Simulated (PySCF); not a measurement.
```yaml
atoms:
  - { symbol: C, position_ang: [-3.2391, -0.4904, -0.2124] }
  - { symbol: O, position_ang: [-1.9186, -0.3053, -0.5953] }
  - { symbol: Si, position_ang: [-0.6716, -0.1239, 0.4263] }
  - { symbol: O, position_ang: [0.4416, 0.0596, -0.7410] }
  - { symbol: C, position_ang: [1.7881, 0.2816, -0.6363] }
  - { symbol: C, position_ang: [2.2866, 0.3496, 0.7845] }
  - { symbol: O, position_ang: [1.5984, 0.2076, 1.7566] }
  - { symbol: O, position_ang: [3.5968, 0.5879, 0.8465] }
  - { symbol: H, position_ang: [-3.8336, -0.6764, -1.1076] }
  - { symbol: H, position_ang: [-3.3372, -1.3404, 0.4678] }
  - { symbol: H, position_ang: [-3.6249, 0.3973, 0.2962] }
  - { symbol: H, position_ang: [-0.8723, 1.0654, 1.2522] }
  - { symbol: H, position_ang: [-0.5082, -1.3386, 1.2224] }
  - { symbol: H, position_ang: [2.0525, 1.2282, -1.1297] }
  - { symbol: H, position_ang: [2.3411, -0.5216, -1.1453] }
  - { symbol: H, position_ang: [3.8927, 0.6283, 1.7715] }
```

Geometry: GFN2-xTB.

Computed with wB97X-D/def2-SVPD, SCF density, gas phase in PySCF 2.14.0.

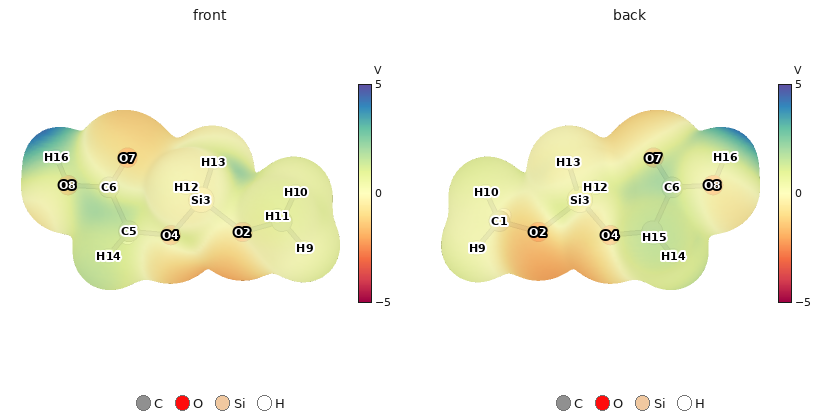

C$_{3}$H$_{8}$O$_{4}$Si (SMILES CO[SiH2]OCC(=O)O). The electrostatic potential painted on the density surface at 0.004 e/bohr³, seen from the front and from behind; the colour scale runs from red (negative) to blue (positive).

### Which sites attract a positive test charge, and which a negative one?

A positive charge is drawn to the negative regions and a negative charge to the positive ones. The most negative region (about −2.0 V) lies over O2, the most positive (about +4.1 V) over H16. O2 is a likely acceptor of a hydrogen bond.

### What dipole moment does the calculation give?

Its dipole moment is 2.39 D.

Timing: the TDDFT wB97X-D/def2-SVPD run behind this (16 atoms in its input) needed 2.8 min (wall time) on one thread of Intel Xeon at 2.7 GHz, with a peak memory of 1 GiB. The host was shared with other jobs.
